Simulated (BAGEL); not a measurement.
**[BF4]− (SMILES F[B-](F)(F)F): B3LYP/def2-SVPD (density fitting with qzvpp-jkfit)**

Aim: the energy change on altering one bond length of [BF4]− at B3LYP/def2-SVPD (density fitting with qzvpp-jkfit), from 2 runs. 

Program for the calculation: BAGEL 1.2.2.

3 further runs of the same task are left out: 1 that didn't finish, 2 set aside as unsound or not needed.

**1. The structure to begin with**

[BF4]− has 5 atoms, charge -1, and is taken as a singlet. SMILES: `F[B-](F)(F)F`. The shape is that of a GFN2-xTB optimisation.

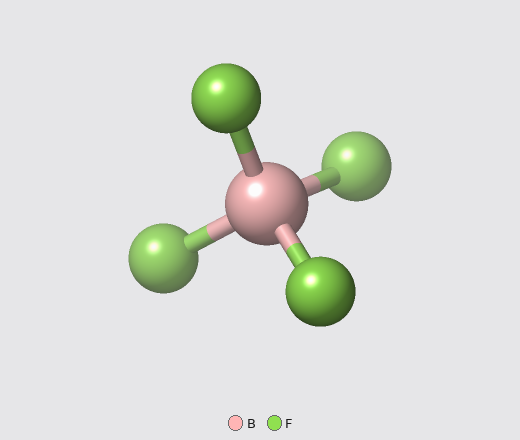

Viewed from a chosen angle; boron pink, fluorine green.

**2. The energy at B3LYP/def2-SVPD (density fitting with qzvpp-jkfit)**

File dft.json:

```json
{ "bagel" : [

{
  "title" : "molecule",
  "basis" : "def2-svpd.json",
  "df_basis" : "qzvpp-jkfit",
  "angstrom" : true,
  "geometry" : [
    { "atom" : "B", "xyz" : [       0.000220,      -0.000290,      -0.000010 ] },
    { "atom" : "F", "xyz" : [       0.010510,      -0.018630,       1.389730 ] },
    { "atom" : "F", "xyz" : [       1.306820,       0.011170,      -0.473790 ] },
    { "atom" : "F", "xyz" : [      -0.662480,       1.138520,      -0.442770 ] },
    { "atom" : "F", "xyz" : [      -0.655070,      -1.130770,      -0.473170 ] }
  ]
},

{ "title" : "ks", "xc_func" : "b3lyp", "charge" : -1 },

{ "title" : "print", "file" : "orbitals.molden", "orbitals" : true }

]}
```

The basis set def2-SVPD is read from a file made from the Basis Set Exchange's data (not shown).

On the command line:

```
BAGEL_NUM_THREADS=1 BAGEL dft.json > dft.out
```

The log of the run:

```text
* using 1 threads per process

  ===============================================================
  ===============================================================

  *** Geometry ***

  { "atom" : "B", "xyz" : [      0.000416,     -0.000548,     -0.000019 ] },
  { "atom" : "F", "xyz" : [      0.019861,     -0.035206,      2.626209 ] },
  { "atom" : "F", "xyz" : [      2.469532,      0.021108,     -0.895333 ] },
  { "atom" : "F", "xyz" : [     -1.251906,      2.151491,     -0.836714 ] },
  { "atom" : "F", "xyz" : [     -1.237903,     -2.136846,     -0.894162 ] },

  Number of auxiliary basis functions:      383

  Since a DF basis is specified, we compute 2- and 3-index integrals:
    o Being stored without compression. Storage requirement is 0.038 GB

  Number of basis functions:      112
  Number of electrons      :       41

    * METHOD: MOLECULE                             0.16

  *** Kohn-Sham DFT ***

    * Removing 8849 points whose weight is below 1.00e-10
    * Grid points: 65681

  === Nuclear Repulsion ===
   181.8453382141

       - DIIS with orbital gradients will be used.

  === KS iteration (b3lyp / def2-svpd.json) ===
      0       -398.35580044          0.12111775           0.28
      1       -372.65082798          0.18865153           0.28
      2       -407.82914911          0.11554530           0.28
      3       -423.29324832          0.04131308           0.28
      4       -424.18344965          0.01060772           0.28
      5       -424.24060882          0.00328399           0.27
      6       -424.24289275          0.00263091           0.28
      7       -424.24610905          0.00096518           0.28
      8       -424.24659337          0.00011673           0.28
      9       -424.24660232          0.00003262           0.28
     10       -424.24660278          0.00001790           0.27
     11       -424.24660294          0.00000097           0.27
     12       -424.24660294          0.00000033           0.28
     13       -424.24660294          0.00000024           0.28
     14       -424.24660294          0.00000005           0.28
     15       -424.24660294          0.00000001           0.27
    * SCF iteration converged.

    * Permanent dipole moment:
           (   -0.000560,     0.001087,     0.000076) a.u.

    * METHOD: KS                                   4.77

    * METHOD: PRINT                                0.03

  ===============================================================
```

Wall time 5.1 s (1 thread of Arm Neoverse V1, shared host); peak memory 0.36 GiB.

**3. The distorted shape**

File calc.json:

```json
{ "bagel" : [

{
  "title" : "molecule",
  "basis" : "def2-svpd.json",
  "df_basis" : "qzvpp-jkfit",
  "angstrom" : true,
  "geometry" : [
    { "atom" : "B", "xyz" : [       0.199031,      -0.341935,       0.132819 ] },
    { "atom" : "F", "xyz" : [       0.209321,      -0.360275,       1.522559 ] },
    { "atom" : "F", "xyz" : [       1.505631,      -0.330475,      -0.340961 ] },
    { "atom" : "F", "xyz" : [      -0.662480,       1.138520,      -0.442770 ] },
    { "atom" : "F", "xyz" : [      -0.456259,      -1.472415,      -0.340341 ] }
  ]
},

{ "title" : "ks", "xc_func" : "b3lyp", "charge" : -1 },

{ "title" : "print", "file" : "orbitals.molden", "orbitals" : true }

]}
```

The basis set def2-SVPD is read from a file made from the Basis Set Exchange's data (not shown).

On the command line:

```
BAGEL_NUM_THREADS=1 BAGEL calc.json > calc.out
```

The log of the run:

```text
* using 1 threads per process

  ===============================================================
  ===============================================================

  *** Geometry ***

  { "atom" : "B", "xyz" : [      0.376114,     -0.646164,      0.250992 ] },
  { "atom" : "F", "xyz" : [      0.395559,     -0.680821,      2.877220 ] },
  { "atom" : "F", "xyz" : [      2.845230,     -0.624507,     -0.644323 ] },
  { "atom" : "F", "xyz" : [     -1.251906,      2.151491,     -0.836714 ] },
  { "atom" : "F", "xyz" : [     -0.862205,     -2.782461,     -0.643151 ] },

  Number of auxiliary basis functions:      383

  Since a DF basis is specified, we compute 2- and 3-index integrals:
    o Being stored without compression. Storage requirement is 0.038 GB

  Number of basis functions:      112
  Number of electrons      :       41

    * METHOD: MOLECULE                             0.17

  *** Kohn-Sham DFT ***

    * Removing 8260 points whose weight is below 1.00e-10
    * Grid points: 66270

  === Nuclear Repulsion ===
   170.2920949672

       - DIIS with orbital gradients will be used.

  === KS iteration (b3lyp / def2-svpd.json) ===
      0       -398.04484580          0.11492749           0.30
      1       -376.52617184          0.17640803           0.28
      2       -407.23979758          0.11097771           0.29
      3       -423.65466718          0.03083397           0.29
      4       -424.14256039          0.01137614           0.29
      5       -424.20137418          0.00455247           0.29
      6       -424.20973913          0.00229829           0.29
      7       -424.21232955          0.00085577           0.29
      8       -424.21224974          0.00092972           0.29
      9       -424.21271195          0.00004732           0.29
     10       -424.21271308          0.00001046           0.29
     11       -424.21271314          0.00000071           0.29
     12       -424.21271314          0.00000052           0.30
     13       -424.21271314          0.00000034           0.30
     14       -424.21271314          0.00000006           0.29
     15       -424.21271314          0.00000001           0.29
     16       -424.21271314          0.00000001           0.29
    * SCF iteration converged.

    * Permanent dipole moment:
           (   -0.365950,     0.628970,    -0.244104) a.u.

    * METHOD: KS                                   5.28

    * METHOD: PRINT                                0.03

  ===============================================================
```

Run time: 5.7 s. Hardware: 1 thread of Arm Neoverse V1, shared host; peak memory 0.36 GiB.

**4. Outcome**

Level: B3LYP/def2-SVPD (density fitting with qzvpp-jkfit).

| quantity | value |
| --- | --- |
| first shape: total energy | -424.24660 Eh |
| first shape: HOMO energy | -4.52 eV |
| first shape: LUMO energy | 4.81 eV |
| first shape: HOMO–LUMO gap (to an unbound level, set by the basis) | 9.33 eV |
| distorted shape: total energy | -424.21271 Eh |
| distorted shape: HOMO energy | -3.92 eV |
| distorted shape: LUMO energy | 4.58 eV |
| distorted shape: HOMO–LUMO gap (to an unbound level, set by the basis) | 8.50 eV |
| energy change with the B1–F4 bond stretched from 1.390 to 1.807 Å | 0.922 eV |

In words: With the B1–F4 bond stretched from 1.390 to 1.807 Å the energy rises by 0.92 eV (21.3 kcal/mol). The first shape isn't relaxed at this level, so the change isn't measured from a minimum.
